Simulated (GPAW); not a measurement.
## Near-edge structure at the Ni K edge of Ni2H (P-3m1)

What does one-electron theory with a core hole give for the Ni K edge of Ni2H (P-3m1)?

Calculated with GPAW 26.7.0; X-ray absorption from dipole matrix elements to empty bands, plane-wave PAW LDA.

### Step 1. The starting structure

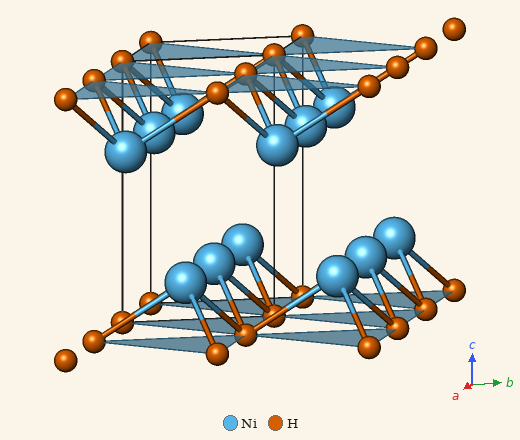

Start, viewed slightly off an axis; nickel blue, hydrogen orange. 3×2×1 cells are drawn. Bonds to atoms that aren't drawn are left out. Some periodic images of atoms are drawn too.

Structure file:

```
Ni H
1.0
     2.64300    0.00000    0.00000
    -1.32150    2.28891    0.00000
     0.00000    0.00000    4.30800
Ni H
2 1
Direct
  0.66667 0.33333 0.76700
  0.33333 0.66667 0.23300
  0.00000 0.00000 0.00000
```

### Step 2. The field without a hole

A plain self-consistent run shows whether there is a gap and which moments survive; both decide the set-up of the core-hole run.

Contents of scf.py:

```python
import numpy as np
from ase import Atoms
from ase.parallel import parprint, paropen
from gpaw import GPAW, PW, FermiDirac, Mixer, MixerDif, setup_paths
from gpaw.test import gen
setup_paths.insert(0, '.')
gen('Ni', name='nch1s', xcname='LDA', corehole=(1, 0, 0), write_xml=True)
from gpaw.mpi import world
world.barrier()

atoms = Atoms('Ni2H',
    cell=[[2.643, 0, 0],
     [-1.3215, 2.28890514, 0],
     [0, 0, 4.308]],
    scaled_positions=[[0.66666667, 0.33333333, 0.767],
     [0.33333333, 0.66666667, 0.233],
     [0, 0, 0]],
    magmoms=[2.0, 2.0, 0.0],
    pbc=True)
atoms.calc = calc = GPAW(legacy_gpaw=True, mode=PW(430), xc='LDA', setups={0: 'nch1s'},
    kpts={'size': (11, 11, 6), 'gamma': True}, occupations=FermiDirac(0.05),
    charge=0, mixer=MixerDif(0.05, 8, 50), maxiter=150,
    convergence={'density': 0.0001}, txt='scf.txt')
energy = atoms.get_potential_energy() + calc.get_reference_energy()
ef = calc.get_fermi_level()
out = dict(energy=energy, fermi=ef, forces=atoms.get_forces().tolist(), magmoms=atoms.get_magnetic_moments().tolist())
parprint(f'all-electron energy {energy:.4f} eV, Fermi level {ef:.4f} eV')
ev = np.array([[calc.get_eigenvalues(k, s) for k in range(len(calc.get_ibz_k_points()))] for s in range(calc.get_number_of_spins())])
out['homo'], out['lumo'], out['counts'] = ev[ev < ef].max(), ev[ev > ef].min(), sorted(set((ev < ef).sum((0, 2)).tolist()))
out['filled'] = (ev[:, 0] < ef).sum(1).tolist()
import json
with paropen('out.json', 'w') as f:
    json.dump(out, f)
```

Run with:

```bash
$ OMP_NUM_THREADS=1 mpirun -n 4 gpaw python scf.py
```

Numbers of over 12 decimals in the logs are rounded to 6 here.

Log:

```text
Input parameters:
  convergence: {density: 0.0001}
  kpts: {gamma: True,
         size: (11, 11, 6)}
  maxiter: 150
  mixer: {backend: pulay,
          beta: 0.05,
          method: difference,
          nmaxold: 8,
          weight: 50}
  mode: {ecut: 430.0,
         name: pw}
  occupations: {fixmagmom: False,
                name: fermi-dirac,
                width: 0.05}
  setups: {0: nch1s}

Initialize ...

[... PAW data sets ...]

Reference energy: -82613.320698  # eV

Spin-polarized calculation.
Initial magnetic moment: 4.000000

[... convergence settings ...]
Symmetries present (total): 4
  [... symmetry matrices ...]

726 k-points: 11 x 11 x 6 Monkhorst-Pack grid + [0.000000,0.000000,1/12]
130 k-points in the irreducible part of the Brillouin zone
       k-points in crystal coordinates                weights
   0:     0.00000000    0.00000000    0.00000000          1/726
   1:     0.00000000    0.00000000    0.16666667          2/726
   2:     0.00000000    0.00000000    0.33333333          2/726
   3:     0.00000000    0.00000000    0.50000000          1/726
   4:     0.09090909    0.00000000   -0.33333333          6/726
   5:     0.09090909    0.00000000   -0.16666667          6/726
   6:     0.09090909    0.00000000    0.00000000          6/726
   7:     0.09090909    0.00000000    0.16666667          6/726
   8:     0.09090909    0.00000000    0.33333333          6/726
   9:     0.09090909    0.00000000    0.50000000          6/726
          ...
 129:     0.45454545    0.45454545    0.50000000          6/726

Wave functions: Plane wave expansion
  Cutoff energy: 430.000 eV
  Number of coefficients (min, max): 514, 549
  Pulay-stress correction: 0.000000 eV/Ang^3 (de/decut=0.000000)
  Using FFTW library
  Wavefunction extrapolation:
    Improved wavefunction reuse through dual PAW basis

Occupation numbers: Fermi-Dirac:
  width: 0.0500  # eV

Eigensolver
   Davidson(niter=2)

Densities:
  Coarse grid: 14*14*21 grid
  Fine grid: 28*28*42 grid
  Total Charge: 0.000000

Density mixing:
  Method: difference
  Backend: pulay
  Linear mixing parameter: 0.05
  old densities: 8
  Width of damping distribution: 1.1
  Damping of long wavelength oscillations: 50

[... Hamiltonian set-up ...]
Number of atoms: 3
Number of atomic orbitals: 25
Number of bands in calculation: 25
Number of valence electrons: 33
Bands to converge: occupied

... initialized

Initializing position-dependent things.

Density initialized from atomic densities
Creating initial wave functions:
  25 bands from LCAO basis set

           Ni

        Ni

       H

Atomic positions and initial magnetic moments

Positions:
   0 Ni     1.321500    0.762968    3.304236    ( 0.0000,  0.0000,  2.0000)
   1 Ni    -0.000000    1.525937    1.003764    ( 0.0000,  0.0000,  2.0000)
   2 H      0.000000    0.000000    0.000000    ( 0.0000,  0.0000,  0.0000)

Unit cell:
           periodic     x           y           z      points  spacing
  1. axis:    yes    2.643000    0.000000    0.000000    14     0.1635
  2. axis:    yes   -1.321500    2.288905    0.000000    14     0.1635
  3. axis:    yes    0.000000    0.000000    4.308000    21     0.2051

  Lengths:   2.643000   2.643000   4.308000
  Angles:   90.000000  90.000000 120.000000

Effective grid spacing dv^(1/3) = 0.1850

iter:   1   -19.137958                   +4.0032
iter:   2   -19.750645   -0.56  -1.62    +2.2884
iter:   3   -20.231175   -1.13  -1.66    +0.9618
iter:   4   -20.026451   -2.45  -1.81    +1.0102
iter:   5   -20.007323   -2.72  -1.97    +0.8994
iter:   6   -20.062865   -3.24  -2.33    +0.8217
iter:   7   -20.029918   -2.62  -2.18    +0.7511
iter:   8   -20.029267   -4.78  -2.84    +0.7260
iter:   9   -20.037051c  -4.15  -2.98    +0.5326
iter:  10   -20.044780c  -3.90  -3.45    +0.1657
iter:  11   -20.044305c  -5.01  -3.27    +0.2736
iter:  12   -20.046414c  -5.60  -3.17    +0.2408
iter:  13   -20.047475c  -5.54  -3.39    +0.2011
iter:  14   -20.047964c  -5.69  -3.70    +0.1648
iter:  15   -20.049169c  -5.76  -4.03c   +0.1435
iter:  16   -20.048470c  -6.48  -3.76    +0.1416
iter:  17   -20.049263c  -6.27  -4.25c   +0.1380
iter:  18   -20.048376c  -6.10  -3.69    +0.1360
iter:  19   -20.048377c  -8.02c -4.95c   +0.1361

Converged after 19 iterations.

Dipole moment: (0.000003, -0.000001, 0.000005) |e|*Ang

Total magnetic moment: (0.000000, 0.000000, 0.136140)
Local magnetic moments:
   0 Ni ( 0.000000,  0.000000,  0.072398)
   1 Ni ( 0.000000,  0.000000,  0.072278)
   2 H  ( 0.000000,  0.000000, -0.000519)

Energy contributions relative to reference atoms: (reference = -82613.320698)

Kinetic:        +10.417552
Potential:       -7.305384
External:        +0.000000
XC:             -23.298384
Entropy (-ST):   -0.032855
Local:           +0.154266
SIC:             +0.000000
--------------------------
Free energy:    -20.064805
Extrapolated:   -20.048377

Spin contamination: 0.009331 electrons
Showing only first 2 kpts
                      Up                     Down
 Kpt  Band  Eigenvalues  Occupancy  Eigenvalues  Occupancy
  0    14      5.57678    1.00000      5.64201    1.00000
  0    15      5.64873    1.00000      5.71360    1.00000
  0    16      6.38181    0.99868      6.45844    0.99389
  0    17      6.45080    0.99476      6.52705    0.97635

  1    14      5.66855    1.00000      5.73506    1.00000
  1    15      5.73882    1.00000      5.80496    1.00000
  1    16      6.37449    0.99886      6.45123    0.99471
  1    17      6.44135    0.99565      6.51777    0.98027

Fermi level: 6.71307

No gap
No difference between direct/indirect transitions

Forces in eV/Ang:
  0 Ni    0.00000   -0.24377   -1.04647
  1 Ni   -0.00000    0.24377    1.04645
  2 H     0.00000    0.00000    0.00003
Scalar-relativistic atomic LDA calculation for Ni (Nickel, Z=28)
Core hole in 1s state (1s occupation: 2.0)
600 radial gridpoints.
|------------------------------------------------|
|------------------------------------------------|
[... the atom generator's iteration count ...]

Energy contributions:
-------------------------
Kinetic:    +1537.751258
XC:           -60.699976
Potential:  -2994.820198
-------------------------
Total:      -1517.768916

state      eigenvalue         ekin         rmax
-----------------------------------------------
1s^2.0 :  -301.035028   388.934024        0.035
2s^2.0 :   -35.997604    72.392377        0.205
2p^6.0 :   -31.023259    70.728959        0.165
3s^2.0 :    -4.059448    15.962886        0.640
3p^6.0 :    -2.618967    14.035345        0.646
3d^8.0 :    -0.335915     8.991402        0.627
4s^2.0 :    -0.215280     1.327822        2.220
4p^0.0 :    -0.049170     0.563687        3.144
-----------------------------------------------
(units: Bohr and Hartree)

Generating PAW setup
Kinetic energy of the core from tauc = 1391.507298
Cutoffs:
rc(s)=2.200
rc(p)=2.280
rc(d)=2.150
rc(vbar)=2.220
rc(comp)=2.180
rc(nct)=2.280

Kinetic energy of the core states: 1378.952329
Charge: 0.0
Core electrons: 12.0
Valence electrons: 16.0
Pseudo-core charge: 0.043714
Shape function alpha=2.104
Pseudo-electron charge 4.284307
state    eigenvalue         norm
--------------------------------
4s(2) :    -0.215280     1.060160
*s    :     0.784720
3p(6) :    -2.618967     0.052480
4p(0) :    -0.049170     1.003908
3d(8) :    -0.335915     0.225674
*d    :     0.664085
--------------------------------

Diagonalizing with gridspacing h=0.050

state   all-electron     PAW
-------------------------------
4s:      -0.215280    -0.215531
3p:      -2.618967    -2.619713
3d:      -0.335915    -0.336667
*f:                    0.071842
-------------------------------
all-electron energy -82633.3691 eV, Fermi level 6.7131 eV
```

Run time: 24 s. Hardware: 4 MPI ranks of Arm Neoverse V2, shared host; peak memory 0.22 GiB.

The mesh shows no gap, so the system is treated as a metal and the core electron is put at the Fermi level (neutral cell).

### Step 3. Spectrum without a core hole, Ni atom 1

This cheap baseline ignores the attraction of the hole: it shows the absorber's empty states as they are in the ground state. The data set with a hole of occupation 0 only carries the core orbital.

The absorber has 3 H at 1.83 Å, 3 Ni at 2.52 Å, 6 Ni at 2.64 Å and 3 Ni at 2.76 Å (15-fold, site symmetry 3m).

Contents of xas.py:

```python
import numpy as np
from ase import Atoms
from ase.parallel import parprint, paropen
from gpaw import GPAW, PW, FermiDirac, Mixer, MixerDif, setup_paths
from gpaw.test import gen
setup_paths.insert(0, '.')
gen('Ni', name='nch1s', xcname='LDA', corehole=(1, 0, 0), write_xml=True)
from gpaw.mpi import world
world.barrier()

atoms = Atoms('Ni2H',
    cell=[[2.643, 0, 0],
     [-1.3215, 2.28890514, 0],
     [0, 0, 4.308]],
    scaled_positions=[[0.66666667, 0.33333333, 0.767],
     [0.33333333, 0.66666667, 0.233],
     [0, 0, 0]],
    magmoms=[2.0, 2.0, 0.0],
    pbc=True)
atoms.calc = calc = GPAW(legacy_gpaw=True, mode=PW(430), xc='LDA', setups={0: 'nch1s'},
    kpts={'size': (15, 15, 8), 'gamma': True}, occupations=FermiDirac(0.1),
    charge=0, mixer=MixerDif(0.05, 8, 50), maxiter=150,
    convergence={'density': 0.0001}, txt='scf.txt')
energy = atoms.get_potential_energy() + calc.get_reference_energy()
ef = calc.get_fermi_level()
out = dict(energy=energy, fermi=ef, forces=atoms.get_forces().tolist(), magmoms=atoms.get_magnetic_moments().tolist())
parprint(f'all-electron energy {energy:.4f} eV, Fermi level {ef:.4f} eV')
ev = np.array([[calc.get_eigenvalues(k, s) for k in range(len(calc.get_ibz_k_points()))] for s in range(calc.get_number_of_spins())])
out['homo'], out['lumo'], out['counts'] = ev[ev < ef].max(), ev[ev > ef].min(), sorted(set((ev < ef).sum((0, 2)).tolist()))
out['filled'] = (ev[:, 0] < ef).sum(1).tolist()

from ase.units import Ha
from gpaw.xas import dipole_matrix_elements
nb = int(calc.get_number_of_electrons() / 2) + 29
top = nb
nscf = calc.fixed_density(kpts={'size': (7, 7, 4), 'gamma': True},
    convergence={'eigenstates': 1.0}, txt='nscf.txt')
nscf.diagonalize_full_hamiltonian(nbands=nb)
cell = atoms.cell.array
ops = [cell.T @ U.T @ np.linalg.inv(cell.T) for U in nscf.wfs.kd.symmetry.op_scc]
E = np.arange(-25, 34, 0.1)
fwhm = np.interp(E, [4, 25], [1.44, 3.5])
Y, X, zero, highest = 0, 0, 1e9, 1e9
for spin in range(nscf.get_number_of_spins()):
    wfs = nscf.wfs
    A = dipole_matrix_elements(wfs.setups[0])
    eps = np.zeros((wfs.kd.nibzkpts, nb))
    d = np.zeros((3, A.shape[1], wfs.kd.nibzkpts, nb), complex)
    for kpt in wfs.kpt_u:
        if kpt.s == spin and 0 in kpt.P_ani:
            eps[kpt.k] = kpt.eps_n * Ha
            d[:, :, kpt.k] = (kpt.weight * wfs.nspins / 2) ** 0.5 * np.inner(A, kpt.P_ani[0])
    world.sum(eps)
    world.sum(d)
    T = np.einsum('amkn,bmkn->abkn', d, d.conj()).real
    T = sum(np.einsum('ai,ijkn,bj->abkn', R, T, R) for R in ops) / len(ops)
    empty = eps > ef
    zero, highest = min(zero, eps[empty].min()), min(highest, eps[:, top - 1].min())
    lines = [(eps, T, empty)] if spin == 0 else lines + [(eps, T, empty)]
for eps, T, empty in lines:
    f = np.einsum('aakn->akn', T).reshape(3, -1)
    x = eps.ravel() - zero
    w = np.interp(x, E, fwhm) / 2.35482
    g = np.exp(-0.5 * ((E[:, None] - x) / w) ** 2) / (w * (2 * np.pi) ** 0.5)
    Y = Y + (f * empty.ravel()) @ g.T
    X = X + (f * ~empty.ravel()) @ g.T
out.update(E=E.round(2).tolist(), xas=Y.tolist(), xes=X.tolist(), zero=zero, valid=highest - zero, nk=len(eps), nb=nb)
for i in range(0, len(E), 10):
    parprint(f'{E[i]:7.2f}', *(f'{v:10.3e}' for v in Y[:, i]))
import json
with paropen('out.json', 'w') as f:
    json.dump(out, f)
```

Run with:

```bash
$ OMP_NUM_THREADS=1 mpirun -n 4 gpaw python xas.py
```

Log:

```text
Input parameters:
  convergence: {density: 0.0001}
  kpts: {gamma: True,
         size: (15, 15, 8)}
  maxiter: 150
  mixer: {backend: pulay,
          beta: 0.05,
          method: difference,
          nmaxold: 8,
          weight: 50}
  mode: {ecut: 430.0,
         name: pw}
  occupations: {fixmagmom: False,
                name: fermi-dirac,
                width: 0.1}
  setups: {0: nch1s}

Initialize ...

[...]
4s:      -0.215280    -0.215531
3p:      -2.618967    -2.619713
3d:      -0.335915    -0.336667
*f:                    0.071842
-------------------------------
all-electron energy -82633.3694 eV, Fermi level 6.7617 eV
 -25.00 1.361e-254 1.096e-254 3.420e-254
 -24.00 8.057e-245 6.578e-245 1.993e-244
 -23.00 3.057e-235 2.526e-235 7.421e-235
 -22.00 7.453e-226 6.220e-226 1.767e-225
[...]
32.00  2.999e-07  2.655e-07  3.437e-07
  33.00  2.977e-07  2.660e-07  3.549e-07
[key lines of the parts left out:]
Converged after 15 iterations.
Dipole moment: (0.000001, -0.000000, 0.000001) |e|*Ang
Free energy:    -20.113115
Fermi level: 6.76174
```

Elapsed: 50 s, on 4 MPI ranks; peak memory 0.3 GiB; 3.3 min of CPU time.

The Ni K spectrum, Ni atom 1, no core hole (energy from the lowest empty level; intensity scaled to a mean of 1 over the first 20 eV; polarised curves are means over the symmetry-equivalent atoms):

```csv
E (eV),isotropic,ε ⊥ c,ε ∥ c
-2.0,0.00,0.00,0.00
-0.5,0.07,0.07,0.07
1.0,0.39,0.38,0.42
2.5,0.51,0.51,0.53
4.0,0.39,0.44,0.30
5.5,0.59,0.58,0.60
7.0,0.62,0.57,0.73
8.5,1.06,1.04,1.10
10.0,0.95,0.92,1.00
11.5,1.10,1.18,0.94
13.0,1.50,1.56,1.38
14.5,1.41,1.44,1.35
16.0,1.47,1.39,1.63
17.5,1.54,1.48,1.65
19.0,1.52,1.48,1.62
20.5,1.52,1.54,1.49
22.0,1.25,1.36,1.04
23.5,1.02,1.09,0.87
25.0,0.92,0.94,0.88
26.5,0.90,0.90,0.90
28.0,0.91,0.87,1.00
29.5,0.89,0.86,0.97
31.0,0.88,0.85,0.95
```

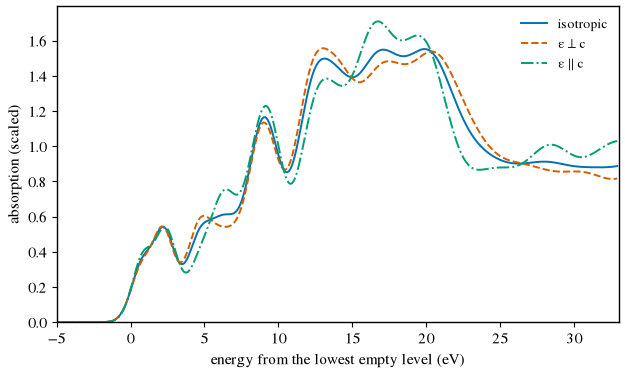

The Ni K edge, Ni atom 1, no core hole: main maxima at 13.1, 17.1 and 19.9 eV.

Main maxima below 30 eV (height): 2.2 eV (0.54), 9.1 eV (1.17), 13.1 eV (1.50), 17.1 eV (1.55) and 19.9 eV (1.55). A K edge sees empty p states, which here mix into the lowest empty bands, so that weight starts at the zero.

The same matrix elements for filled bands give the Ni K emission of Ni atom 1 (ground-state approximation; energy from the lowest empty level, largest value 1):

| E (eV) | emission |
| --- | --- |
| -24.0 | 0.00 |
| -22.5 | 0.00 |
| -21.0 | 0.00 |
| -19.5 | 0.00 |
| -18.0 | 0.00 |
| -16.5 | 0.00 |
| -15.0 | 0.00 |
| -13.5 | 0.00 |
| -12.0 | 0.00 |
| -10.5 | 0.07 |
| -9.0 | 0.27 |
| -7.5 | 0.54 |
| -6.0 | 0.12 |
| -4.5 | 0.24 |
| -3.0 | 0.80 |
| -1.5 | 0.85 |
| 0.0 | 0.12 |
| 1.5 | 0.00 |
| 3.0 | 0.00 |

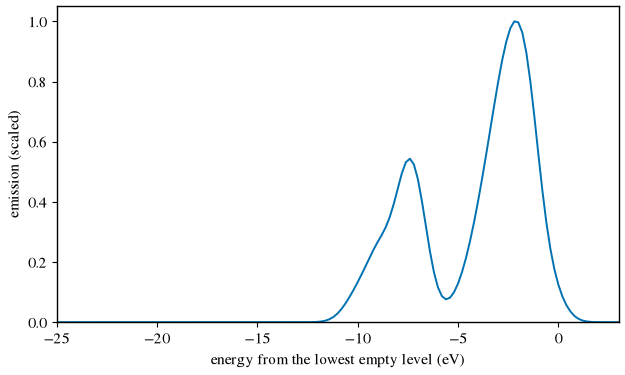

X-ray emission from the filled bands.

Emission maxima: -7.4 eV (0.54) and -2.2 eV (1.00).

### Step 4. Reference energy of the supercell

The photon energy needs a difference of total energies, so the cell and mesh of the coming hole run are first run without a hole.

scf.py: that of step 2 with these lines changed.

```diff
@@ -10,13 +10,34 @@
 
-atoms = Atoms('Ni2H',
-    cell=[[2.643, 0, 0],
-     [-1.3215, 2.28890514, 0],
-     [0, 0, 4.308]],
-    scaled_positions=[[0.66666667, 0.33333333, 0.767],
-     [0.33333333, 0.66666667, 0.233],
-     [0, 0, 0]],
-    magmoms=[2.0, 2.0, 0.0],
+atoms = Atoms('Ni16H8',
+    cell=[[-3.9645, 2.28890514, 4.308],
+     [3.9645, -2.28890514, 4.308],
+     [2.643, 4.57781028, -4.308]],
+    scaled_positions=[[0.42516667, 0.59183333, 0.25],
+     [0.92516667, 0.09183333, 0.25],
+     [0.30016667, 0.96683333, 0.5],
+     [0.80016667, 0.46683333, 0.5],
+     [0.67516667, 0.84183333, 0.75],
+     [0.17516667, 0.34183333, 0.75],
+     [0.05016667, 0.71683333, 0],
+     [0.55016667, 0.21683333, 0],
+     [0.32483333, 0.15816667, 0.25],
+     [0.82483333, 0.65816667, 0.25],
+     [0.19983333, 0.53316667, 0.5],
+     [0.69983333, 0.03316667, 0.5],
+     [0.57483333, 0.40816667, 0.75],
+     [0.07483333, 0.90816667, 0.75],
+     [0.94983333, 0.28316667, 0],
+     [0.44983333, 0.78316667, 0],
+     [0, 0, 0],
+     [0.5, 0.5, 0],
+     [0.875, 0.375, 0.25],
+     [0.375, 0.875, 0.25],
+     [0.25, 0.25, 0.5],
+     [0.75, 0.75, 0.5],
+     [0.625, 0.125, 0.75],
+     [0.125, 0.625, 0.75]],
+    magmoms=[2.0, 2.0, 2.0, 2.0, 2.0, 2.0, 2.0, 2.0, 2.0, 2.0, 2.0, 2.0, 2.0, 2.0, 2.0, 2.0, 0.0, 0.0, 0.0, 0.0, 0.0, 0.0, 0.0, 0.0],
     pbc=True)
 atoms.calc = calc = GPAW(legacy_gpaw=True, mode=PW(430), xc='LDA', setups={0: 'nch1s'},
-    kpts={'size': (11, 11, 6), 'gamma': True}, occupations=FermiDirac(0.05),
+    kpts={'size': (3, 3, 3), 'gamma': True}, occupations=FermiDirac(0.1),
     charge=0, mixer=MixerDif(0.05, 8, 50), maxiter=150,
```

Run with:

```bash
$ OMP_NUM_THREADS=1 mpirun -n 4 gpaw python scf.py
```

Log:

```text
Input parameters:
  convergence: {density: 0.0001}
  kpts: {gamma: True,
         size: (3, 3, 3)}
  maxiter: 150
  mixer: {backend: pulay,
          beta: 0.05,
          method: difference,
          nmaxold: 8,
          weight: 50}
  mode: {ecut: 430.0,
         name: pw}
  occupations: {fixmagmom: False,
                name: fermi-dirac,
                width: 0.1}
  setups: {0: nch1s}

Initialize ...

[...]
*s    :     0.784720
3p(6) :    -2.618967     0.052480
4p(0) :    -0.049170     1.003908
3d(8) :    -0.335915     0.225674
*d    :     0.664085
--------------------------------

Diagonalizing with gridspacing h=0.050

state   all-electron     PAW
-------------------------------
4s:      -0.215280    -0.215531
3p:      -2.618967    -2.619713
3d:      -0.335915    -0.336667
*f:                    0.071842
-------------------------------
all-electron energy -661066.6051 eV, Fermi level 6.7739 eV
[key lines of the parts left out:]
Converged after 22 iterations.
Dipole moment: (0.000002, -0.000001, 0.000003) |e|*Ang
Free energy:   -160.571464
Fermi level: 6.77386
```

Wall time 5.7 min (4 MPI ranks); peak memory 0.74 GiB.

Reference energy: -661066.605 eV with the cores included.

(Part 1 of 3 ends here.)

[Banner, clock and machine lines of the logs are left out without a mark of their own.]

[Logs are printed without paths, hosts, clocks, repeated set-up lines and the standing remarks that a program may print on its own settings, such as how far it seeks lower states.]

[Hosts, paths, dates, database ids (printed as entryN), source tags and the programs' standing remarks are cut or masked in the printed files.]

[Lists of maxima count a maximum above −3 eV only where it reaches 4 % of the highest in the window and stands out from its surroundings by 2 % of it (1.5 % where it reaches 55 %); shoulders and weaker maxima are passed over, and of the rest the first, up to two pre-edge ones and the few strongest are named.]
